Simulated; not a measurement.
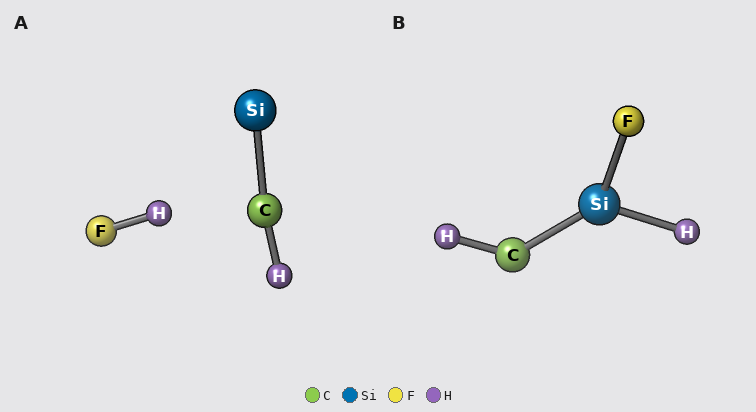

2 stationary structures of one formula. The species has charge −1 and is a spin singlet. Geometries: PBE-D4/def2-SVPD. Electronic energies: PBE-D4/def2-SVPD, without zero-point energy. No frequency run is at hand to confirm each as a minimum.

### Which is lowest in energy, and by how much?

B is lowest (Cs); A lies 0.243 eV above it (Cs).

Timing: of two timed runs behind this (inputs of 5 atoms), the shorter took 10 s of wall time and the longer 24 s, on 2 threads of Arm Neoverse V1. The hosts were shared, and the program was a development build.
